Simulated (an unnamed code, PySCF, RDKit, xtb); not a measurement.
**Which structure has the formula Si2NF?**

Given the formula Si2NF and nothing else, which arrangement of the atoms is the most stable in the gas at 298.15 K, and what are its properties?

Plan: many cheap relaxations first (GFN2-xTB), then density-functional screening, relaxation at B3LYP-D3(BJ)/6-311G**, vibrations and a final energy. The numbers are computed, not measured.

7 further runs of the same task are left out: 7 set aside as unsound or not needed.

## 1. Candidates

All bonding patterns within simple valence rules are listed by program: one Lewis structure each, at most two rings and one unusual centre or charged pair. O–O, O–halogen and N–halogen bonds and N–N–N chains are not drawn. That gives 3 candidates.

| label | SMILES | spin |
| --- | --- | --- |
| c077 | F[Si]1=[Si]=N1 | singlet |
| c186 | N#[Si][Si]F | triplet |
| c371 | N#[Si][Si]F | singlet |

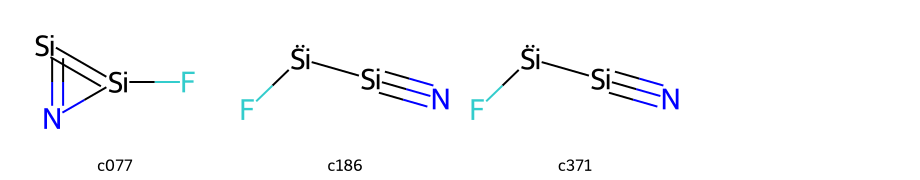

Structural formulas of the candidates.

Candidates are built by distance geometry, with a force field where one applies, in up to four conformers (letters a to d). 13 starts with atoms placed at random are added, to find patterns that the rules miss.

## 2. First filter: tight binding

All 17 starts are relaxed the same way. One of them, c983 (atoms placed at random), in full:

Input file start.xyz:

```xyz
4
c983
F     -1.433590    -0.789910     0.348480
N     -0.578420    -0.043940     1.520390
Si     0.374370     0.295980    -0.775740
Si     0.187250    -1.826970    -0.432520
```

Command:

```
$ xtb start.xyz --gfn 2 --opt
```

What it wrote (excerpt; [...] marks lines left out):

```text
* xtb version 6.7.1
[...]
          :  # basis functions                  28          :
[...]
          :  # electrons                        20          :
[...]
          :  Hamiltonian                  GFN2-xTB          :
[...]
          :  net charge                          0          :
          :  unpaired electrons                  0          :
[...]
   *** convergence criteria satisfied after 21 iterations ***
[...]
   *** GEOMETRY OPTIMIZATION CONVERGED AFTER 23 ITERATIONS ***
[...]
   *** convergence criteria satisfied after 3 iterations ***
[...]
         ::                     SUMMARY                     ::
         :::::::::::::::::::::::::::::::::::::::::::::::::::::
         :: total energy             -11.123707360830 Eh    ::
         :: gradient norm              0.000780047143 Eh/a0 ::
         :: HOMO-LUMO gap              2.296101680702 eV    ::
         ::.................................................::
         :: SCC energy               -11.186201927202 Eh    ::
         :: -> isotropic ES            0.036719672281 Eh    ::
         :: -> anisotropic ES          0.005955347342 Eh    ::
         :: -> anisotropic XC         -0.016016310250 Eh    ::
         :: -> dispersion             -0.003044649831 Eh    ::
         :: repulsion energy           0.062494566372 Eh    ::
         :: add. restraining           0.000000000000 Eh    ::
         :: total charge              -0.000000000000 e     ::
         :::::::::::::::::::::::::::::::::::::::::::::::::::::
[...]
        10        2.0000           -0.3096255              -8.4253 (HOMO)
        11                         -0.2252453              -6.1292 (LUMO)
[...]
     #   Z          covCN         q      C6AA      α(0)
     1   9          0.703    -0.366    13.117     4.276
     2   7          1.643    -0.416    31.483     8.274
     3  14          0.865     0.361   225.400    32.626
     4  14          1.567     0.421   186.249    29.059
[...]
     #   Z sym  total        # sym  WBO       # sym  WBO       # sym  WBO
 ---------------------------------------------------------------------------
     1   9      1.064 --     4      1.017
     2   7      3.361 --     3      2.113     4      1.218
     3  14      2.272 --     2      2.113     4      0.143
     4  14      2.378 --     2      1.218     1      1.017     3      0.143
 ---------------------------------------------------------------------------
[...]
molecular dipole:
                 x           y           z       tot (Debye)
 q only:        1.000       0.601       0.040
   full:        0.664       1.260      -0.251       3.675
molecular quadrupole (traceless):
[...]
          | TOTAL ENERGY              -11.123707360830 Eh   |
          | GRADIENT NORM               0.000780047143 Eh/α |
          | HOMO-LUMO GAP               2.296101680702 eV   |
           -------------------------------------------------
[...]
```

## 3. The minima found

16 of the 17 relaxations converged; 12 ended on a minimum already found. 4 distinct structures remain:

| label | start | SMILES after | spin | energy (kcal/mol) | note |
| --- | --- | --- | --- | --- | --- |
| c077a | drawn and random | [F][Si][N][Si] ‡ | singlet | 0.0 | bonds changed |
| c983 | random | [F][Si][N][Si] ‡ | singlet | 0.0 |  |
| c371a | drawn and random | N#[Si][Si]F | singlet | 23.5 |  |
| c186b | drawn | N#[Si][Si]F | triplet | 52.2 |  |

‡ marks the bonded skeleton alone, with all bonds drawn single: no Lewis structure was assigned that passes a check against the bond lengths.

GFN2-xTB has no spin polarisation, so it can't rank spin states and is rough for open shells.

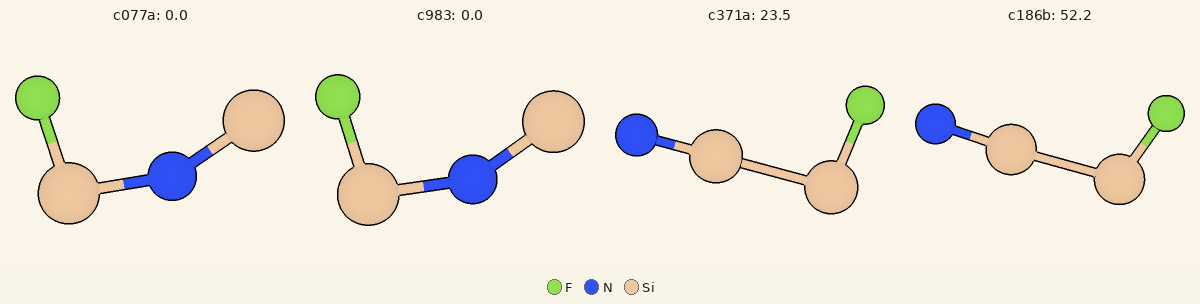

The 4 lowest minima that did not fall apart, with their GFN2-xTB energies in kcal/mol.

## 4. Second filter: single points

A choice of the minima (the low ones first, few conformers of a pattern, up to a cap) and the lowest that fell apart get a single point at r2SCAN-D4/def2-SVP on the tight-binding geometry, and one at HF/STO-3G for comparison. The lowest singlets are also tried as triplets at the same geometry (label ending in t). The first, c077a:

Input file input.yaml:

```yaml
crystal:
  periodic: [false, false, false]
  atoms:
    - {symbol: F, position_ang: [-0.079164, 0.089279, -1.743068]}
    - {symbol: "N", position_ang: [1.321987, -1.234646, -0.051684]}
    - {symbol: Si, position_ang: [-0.238357, -0.566711, -0.209713]}
    - {symbol: Si, position_ang: [2.815820, -1.571125, -0.550825]}
basis:
  gaussian:
    orbitals: def2-SVP
hamiltonian:
  xc: r2scan
  dispersion: d4
scf:
  lower_state_search: "off"
output: {orbitals: {seedname: orbitals}}
```

Command:

```
$ dft run input.yaml --threads 1 --pin off --max-ram 2610MiB --events-out events.jsonl --progress --plain --runs-dir runs
```

What it wrote (excerpt; [...] marks lines left out):

```text
Warning: RAYON_NUM_THREADS=1 ignored (pool sized by the plan → 1); use --threads N
Functional definition: r2SCAN
  name "r2SCAN"
[...]
712 factors; their error is unknown
[...]
mean field -19950.77319215 eV, -733.1773916917 hartree, gradient 2.4e-6 eV, S^2 0.000000; 0 other end points of the search recorded, 0 dependent functions left out
reference -19950.77320083 eV, -733.1773920106 hartree; 22, 22 occupied and 42, 42 virtual orbitals, 712 factors
Total energy: -19950.80028855 eV, -733.1783874661 hartree
Checks for a lower state left out: stability, starts, cluster_reference, orbital_swaps, neighbouring_geometries, increment
```

It took 1.7 s on 1 thread of Arm Neoverse V2, shared host.

Relative energies in kcal/mol, each column from its lowest structure that stays in one piece:

| label | SMILES | spin | GFN2-xTB | HF/STO-3G | r2SCAN-D4/def2-SVP |
| --- | --- | --- | --- | --- | --- |
| c077a | [F][Si][N][Si] ‡ | singlet | 0.0 | 0.0 | 0.0 |
| c983 | [F][Si][N][Si] ‡ | singlet | 0.0 | 0.4 | 0.3 |
| c077at | [F][Si][N][Si] ‡ | triplet | – | – | 47.7 |
| c371a | N#[Si][Si]F | singlet | 23.5 | 90.5 | 85.6 |
| c186b | N#[Si][Si]F | triplet | 52.2 | 85.4 | 104.3 |

‡ marks the bonded skeleton alone, with all bonds drawn single: no Lewis structure was assigned that passes a check against the bond lengths.

## 5. Third filter: density-functional geometries

3 candidates are relaxed at B3LYP-D3(BJ)/6-311G** (chosen among the lowest in one piece, with other spins of them). The first, c077a:

Input file input.yaml:

```yaml
basis:
  gaussian:
    orbitals: 6-311G_st__st_-spherical.json
crystal:
  periodic: [false, false, false]
  atoms:
    - {symbol: F, position_ang: [-0.079164, 0.089279, -1.743068]}
    - {symbol: N, position_ang: [1.321987, -1.234646, -0.051684]}
    - {symbol: Si, position_ang: [-0.238357, -0.566711, -0.209713]}
    - {symbol: Si, position_ang: [2.815820, -1.571125, -0.550825]}
hamiltonian:
  xc: {name: B3LYP}
  dispersion: d3bj
scf:
  lower_state_search: "off"
relax:
  f_tol: 0.003
```

The basis set 6-311G** is read from a file made from the Basis Set Exchange's data (not shown).

Command:

```
$ dft run input.yaml --threads 1 --pin off --max-ram 2610MiB --events-out events.jsonl --progress --plain --runs-dir runs
```

What it wrote (excerpt; [...] marks lines left out):

```text
Warning: RAYON_NUM_THREADS=1 ignored (pool sized by the plan → 1); use --threads N
[...]
Functional definition: B3LYP
  name "B3LYP"
[...]
779 factors; their error is unknown
[...]
mean field -19965.25436346 eV, -733.7095649217 hartree, gradient 1.7e-6 eV, S^2 0.000000; 0 other end points of the search recorded, 0 dependent functions left out
[...]
reference -19965.25457768 eV, -733.7095727943 hartree; 22, 22 occupied and 66, 66 virtual orbitals, 779 factors
relax step   1: F+E_penalty+E_count = -19965.47231856 eV  Δ(F+E_penalty+E_count) = +0.000e0 eV  max|allowed force component| = 1.509e0 eV/Å  Δτ_max = 0.0000 Å  (16 SCF iters, accepted)
[...]
relax step   7: F+E_penalty+E_count = -19965.60529211 eV  Δ(F+E_penalty+E_count) = -1.134e-4 eV  max|allowed force component| = 4.203e-3 eV/Å  Δτ_max = 0.0041 Å  (21 SCF iters, accepted)
[...]
relax step   8: F+E_penalty+E_count = -19965.60529303 eV  Δ(F+E_penalty+E_count) = -9.140e-7 eV  max|allowed force component| = 3.264e-4 eV/Å  Δτ_max = 0.0004 Å  (13 SCF iters, accepted)
Total energy: -19965.60550819 eV, -733.7224692525 hartree
Atom 0 at    -0.350199     0.170607    -1.695965 Å, force     0.000097    -0.000075     0.000086 eV/Å
Atom 1 at     1.442366    -1.143050    -0.346555 Å, force    -0.000326     0.000068     0.000075 eV/Å
Atom 2 at    -0.179742    -0.573960    -0.241804 Å, force    -0.000060     0.000073    -0.000089 eV/Å
Atom 3 at     2.907862    -1.736801    -0.270966 Å, force     0.000290    -0.000066    -0.000072 eV/Å
Dipole moment:     0.509911    -0.299022     0.224076 e Å
Checks for a lower state left out: stability, starts, cluster_reference, orbital_swaps, neighbouring_geometries, increment
```

Wall time 13 s (1 thread of Arm Neoverse V2, shared host).

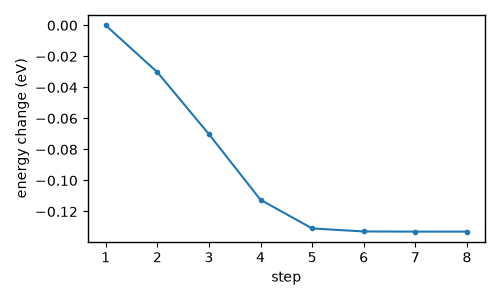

Energy along the run, all evaluated steps.

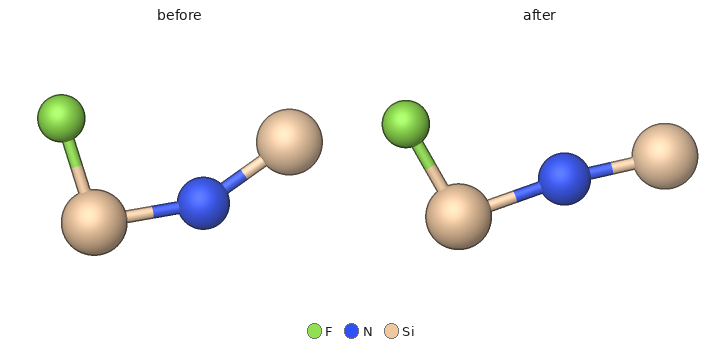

Before and after, at one scale.

After the run. Bond lengths: F1–Si3 1.643 Å, N2–Si3 1.722 Å, N2–Si4 1.583 Å. Angles: F1–Si3–N2 101.2°, Si3–N2–Si4 173.2°.

## 6. After refinement

| label | spin | r2SCAN-D4/def2-SVP (kcal/mol) | B3LYP-D3(BJ)/6-311G**, relaxed (kcal/mol) | time | note |
| --- | --- | --- | --- | --- | --- |
| c983 | singlet | 0.3 | 0.0 | 13 s | same minimum as c077a |
| c077a | singlet | 0.0 | 0.0 | 13 s |  |
| c077at | triplet | 47.7 | 49.7 | 37 s |  |

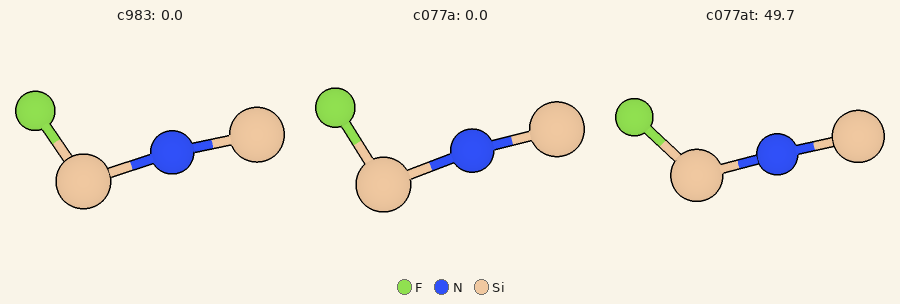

The relaxed structures, with energies at B3LYP-D3(BJ)/6-311G** in kcal/mol.

## 7. Vibrations and thermal terms

The lowest few in one piece go on as finalists. Harmonic vibrations at B3LYP-D3(BJ)/6-311G** test each finalist and give the zero-point energy and the thermal terms. The first, c077a:

Input file input.yaml:

```yaml
crystal:
  periodic: [false, false, false]
  atoms:
    - symbol: F
      position_ang: [-0.350199, 0.170607, -1.695965]
    - symbol: "N"
      position_ang: [1.442366, -1.143050, -0.346555]
    - symbol: Si
      position_ang: [-0.179742, -0.573960, -0.241804]
    - symbol: Si
      position_ang: [2.907862, -1.736801, -0.270966]
basis:
  gaussian:
    orbitals: 6-311G_st__st_-spherical.json
hamiltonian:
  xc: {name: B3LYP}
  dispersion: d3bj
scf:
  lower_state_search: off
phonons: {}
```

The basis set 6-311G** is read from a file made from the Basis Set Exchange's data (not shown).

Command:

```
$ dft run input.yaml --threads 1 --pin off --max-ram 2610MiB --events-out events.jsonl --progress --plain --runs-dir runs
```

What it wrote (excerpt; [...] marks lines left out):

```text
Warning: RAYON_NUM_THREADS=1 ignored (pool sized by the plan → 1); use --threads N
Functional definition: B3LYP
  name "B3LYP"
[...]
779 factors; their error is unknown
[...]
mean field -19965.39476418 eV, -733.7147245530 hartree, gradient 4.6e-6 eV, S^2 0.000000; 0 other end points of the search recorded, 0 dependent functions left out
[...]
reference -19965.39497908 eV, -733.7147324502 hartree; 22, 22 occupied and 66, 66 virtual orbitals, 779 factors
[...]
779 factors; their error is unknown
mean field -19965.39473009 eV, -733.7147233001 hartree, gradient 1.9e-6 eV, S^2 0.000000; 0 other end points of the search recorded, 0 dependent functions left out
[...]
reference -19965.39494498 eV, -733.7147311974 hartree; 22, 22 occupied and 66, 66 virtual orbitals, 779 factors
[...]
779 factors; their error is unknown
[...]
779 factors; their error is unknown
[...]
mean field -19965.39475549 eV, -733.7147242337 hartree, gradient 1.1e-6 eV, S^2 0.000000; 0 other end points of the search recorded, 0 dependent functions left out
[...]
reference -19965.39497038 eV, -733.7147321308 hartree; 22, 22 occupied and 66, 66 virtual orbitals, 779 factors
Total energy: -19965.60550610 eV, -733.7224691758 hartree
Atom 0 at    -0.350199     0.170607    -1.695965 Å, force     0.000020    -0.000038     0.000067 eV/Å
Atom 1 at     1.442366    -1.143050    -0.346555 Å, force    -0.000328     0.000082     0.000047 eV/Å
Atom 2 at    -0.179742    -0.573960    -0.241804 Å, force     0.000004     0.000050    -0.000092 eV/Å
Atom 3 at     2.907862    -1.736801    -0.270966 Å, force     0.000305    -0.000095    -0.000022 eV/Å
Dipole moment:     0.509909    -0.299022     0.224077 e Å
Vibrations: 107.13 140.73 351.35 585.36 801.74 1340.52 cm⁻¹, zero-point energy 0.206237 eV
Checks for a lower state left out: stability, starts, cluster_reference, orbital_swaps, neighbouring_geometries, increment
```

Run time: 34 s. Hardware: 1 thread of Arm Neoverse V2, shared host.

## 8. Zero-point energy and free-energy terms

At 298.15 K and 1 atm, ideal gas, rigid rotor and harmonic oscillator:

| label | SMILES | spin | point group | lowest mode (cm⁻¹) | zero-point (kcal/mol) | G − E (kcal/mol) |
| --- | --- | --- | --- | --- | --- | --- |
| c077a | [F][Si][N][Si] ‡ | singlet | Cs | 107 | 4.8 | -13.4 |
| c077at | F[Si][N][Si] | triplet | Cs | 109 | 4.6 | -13.9 |

‡ marks the bonded skeleton alone, with all bonds drawn single: no Lewis structure was assigned that passes a check against the bond lengths.

## 9. Last filter: a higher level

Each finalist gets a single point at CCSD(T)/def2-TZVPP.

c077a, CCSD(T)/def2-TZVPP:

Input file input.yaml:

```yaml
crystal:
  periodic: [false, false, false]
  atoms:
    - symbol: F
      position_ang: [-0.350199, 0.170607, -1.695965]
    - symbol: N
      position_ang: [1.442366, -1.143050, -0.346555]
    - symbol: Si
      position_ang: [-0.179742, -0.573960, -0.241804]
    - symbol: Si
      position_ang: [2.907862, -1.736801, -0.270966]
basis:
  gaussian: {orbitals: def2-TZVPP}
correlation: {method: ccsd_t, frozen_orbitals: {Si: 5, "N": 1, F: 1}}
```

Command:

```
$ dft run input.yaml --threads 1 --pin off --max-ram 2610MiB --events-out events.jsonl --progress --plain --runs-dir runs
```

What it wrote (excerpt; [...] marks lines left out):

```text
Warning: RAYON_NUM_THREADS=1 ignored (pool sized by the plan → 1); use --threads N
Functional definition: HF
  name "HF"
[...]
907 factors; integrals over basis functions are off by at most 8.4e-4 eV
[...]
mean field -19915.74377089 eV, -731.8900842041 hartree, gradient 2.1e-6 eV, S^2 0.000000; 1 other end points of the search recorded, 0 dependent functions left out; unrestricted orbitals would lower it
12 core orbitals not correlated: weight in the atoms' cores, before any rotation towards them, 1.000 or more for the frozen orbitals, at most 0.000 for the correlated occupied ones
reference -19915.74377089 eV, -731.8900842041 hartree; 10, 10 occupied and 124, 124 virtual orbitals, 907 factors
second order -17.30476973 eV of doubles, -0.00000000 eV of singles
cycle   1  -17.01239900 eV  change    2.9e-1 eV  update   1.3e-1
[...]
cycle  12  -17.69843114 eV  change   -5.9e-6 eV  update   6.3e-6
perturbative correction -0.82513766 eV, -0.0303232496 hartree
Total energy: -19934.26733969 eV, -732.5708128017 hartree
```

It took 29 s on 1 thread of Arm Neoverse V2, shared host; peak memory 0.83 GiB.

## 10. c077at at CCSD(T)/def2-TZVPP

Input file input.yaml:

```yaml
crystal:
  periodic: [false, false, false]
  atoms:
    - {symbol: F, position_ang: [-0.581670, 0.254885, -1.687785]}
    - {symbol: "N", position_ang: [1.473233, -1.172885, -0.307859]}
    - {symbol: Si, position_ang: [-0.040116, -0.559270, -0.386887]}
    - {symbol: Si, position_ang: [2.968839, -1.805933, -0.172758]}
basis:
  gaussian:
    orbitals: def2-TZVPP
correlation:
  method: ccsd_t
  frozen_orbitals: {Si: 5, "N": 1, F: 1}
magnetization:
  spin_polarized: true
  initial_magnetization: 2
scf:
  omitted_lower_state_checks: [cluster_reference]
```

Command:

```
$ dft run input.yaml --threads 1 --pin off --max-ram 2610MiB --events-out events.jsonl --progress --plain --runs-dir runs
```

What it wrote (excerpt; [...] marks lines left out):

```text
Warning: RAYON_NUM_THREADS=1 ignored (pool sized by the plan → 1); use --threads N
Functional definition: HF
  name "HF"
[...]
907 factors; integrals over basis functions are off by at most 1.2e-3 eV
[...]
mean field -19914.10948593 eV, -731.8300253397 hartree, gradient 2.1e-6 eV, S^2 2.193616; 15 other end points of the search recorded, 0 dependent functions left out
12 core orbitals not correlated: weight in the atoms' cores, before any rotation towards them, 1.000 or more for the frozen orbitals, at most 0.000 for the correlated occupied ones
reference -19914.10948593 eV, -731.8300253397 hartree; 11, 9 occupied and 123, 125 virtual orbitals, 907 factors
second order -16.39392428 eV of doubles, -0.00000000 eV of singles
cycle   1  -16.24302947 eV  change    1.5e-1 eV  update   1.3e-1
[...]
cycle  16  -17.03091324 eV  change   -4.5e-6 eV  update   1.3e-5
perturbative correction -0.80932917 eV, -0.0297422984 hartree
Total energy: -19931.94972834 eV, -732.4856421557 hartree
Checks for a lower state left out: cluster_reference
```

Run time: 78 s. Hardware: 1 thread of Arm Neoverse V2, shared host; peak memory 1.3 GiB.

For c077a the log finds that unrestricted Hartree-Fock orbitals lie lower, a sign to watch the closed-shell reference there.

## 11. Free energies and the winner

Energies in kcal/mol from c077a; G adds the thermal terms to the CCSD(T)/def2-TZVPP energy. The columns left of the relaxed level are at the tight-binding geometries.

| label | SMILES | spin | r2SCAN-D4/def2-SVP | B3LYP-D3(BJ)/6-311G** | HF/def2-TZVPP | MP2/def2-TZVPP | CCSD(T)/def2-TZVPP | G | share at equilibrium | T1 |
| --- | --- | --- | --- | --- | --- | --- | --- | --- | --- | --- |
| c077a | [F][Si][N][Si] ‡ | singlet | 0.0 | 0.0 | 0.0 | 0.0 | 0.0 | 0.0 | 100.0 % | 0.019 |
| c077at | F[Si][N][Si] | triplet | 47.7 | 49.7 | 37.7 | 58.7 | 53.4 | 52.9 | < 0.1 % | 0.036 |

‡ marks the bonded skeleton alone, with all bonds drawn single: no Lewis structure was assigned that passes a check against the bond lengths.

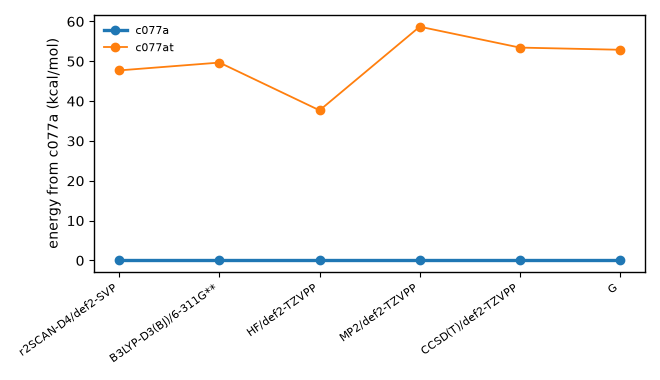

The finalists at each level, measured from c077a.

Lowest found: c077a, `[F][Si][N][Si]` ‡, a singlet of point group Cs. Bond lengths: F1–Si3 1.643 Å, N2–Si3 1.722 Å, N2–Si4 1.583 Å. Angles: F1–Si3–N2 101.2°, Si3–N2–Si4 173.2°.

```xyz
4

F    -0.3502    0.1706   -1.6960
N     1.4424   -1.1430   -0.3466
Si   -0.1797   -0.5740   -0.2418
Si    2.9079   -1.7368   -0.2710
```

‡ marks the bonded skeleton alone, with all bonds drawn single: no Lewis structure was assigned that passes a check against the bond lengths.

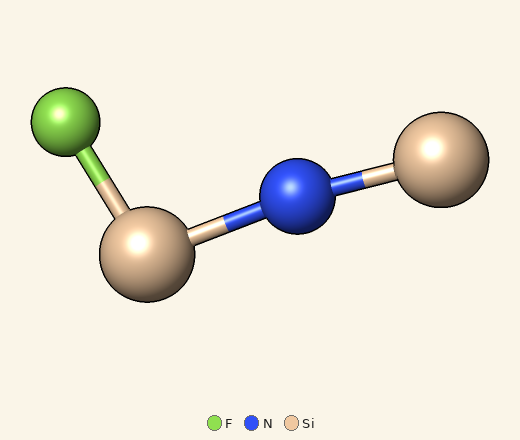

The lowest structure found, seen from a chosen angle (fluorine green, nitrogen blue, silicon light orange).

## 12. Density, orbitals and dipole (PBE0/def2-TZVPD)

Input file input.yaml:

```yaml
crystal:
  periodic: [false, false, false]
  atoms:
    - {symbol: F, position_ang: [-0.350199, 0.170607, -1.695965]}
    - {symbol: N, position_ang: [1.442366, -1.143050, -0.346555]}
    - {symbol: Si, position_ang: [-0.179742, -0.573960, -0.241804]}
    - {symbol: Si, position_ang: [2.907862, -1.736801, -0.270966]}
basis:
  gaussian:
    orbitals: def2-TZVPD
hamiltonian:
  xc: pbe0
output: {forces: true, orbitals: {seedname: orbitals}}
```

Command:

```
$ dft run input.yaml --threads 1 --pin off --max-ram 2610MiB --events-out events.jsonl --progress --plain --runs-dir runs
```

What it wrote (excerpt; [...] marks lines left out):

```text
Warning: RAYON_NUM_THREADS=1 ignored (pool sized by the plan → 1); use --threads N
Functional definition: PBE0
  name "PBE0"
[...]
968 factors; their error is unknown
[...]
mean field -19954.31579145 eV, -733.3075798149 hartree, gradient 5.2e-5 eV, S^2 0.000000; 0 other end points of the search recorded, 0 dependent functions left out
[...]
reference -19954.31582370 eV, -733.3075810001 hartree; 22, 22 occupied and 141, 141 virtual orbitals, 968 factors
Total energy: -19954.31582370 eV, -733.3075810001 hartree
Atom 0 at    -0.350199     0.170607    -1.695965 Å, force     0.062334    -0.276183     0.540126 eV/Å
Atom 1 at     1.442366    -1.143050    -0.346555 Å, force     0.100336    -0.036601    -0.003541 eV/Å
Atom 2 at    -0.179742    -0.573960    -0.241804 Å, force     0.305628     0.135896    -0.539926 eV/Å
Atom 3 at     2.907862    -1.736801    -0.270966 Å, force    -0.468298     0.176889     0.003341 eV/Å
Dipole moment:     0.579392    -0.313743     0.198930 e Å
```

Run time: 5.4 s. Hardware: 1 thread of Arm Neoverse V2, shared host.

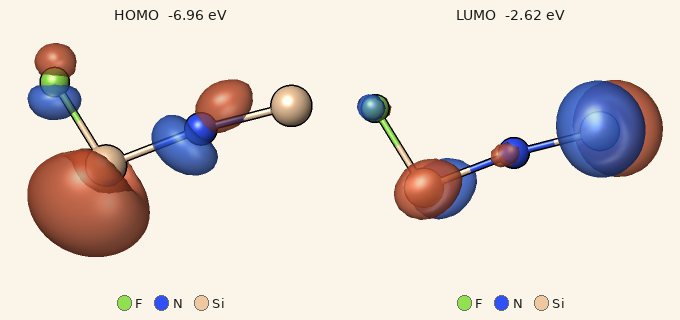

Frontier orbitals of this run, surfaces at ±0.2 Å^-3/2.

(Continued in part 2 of 2.)
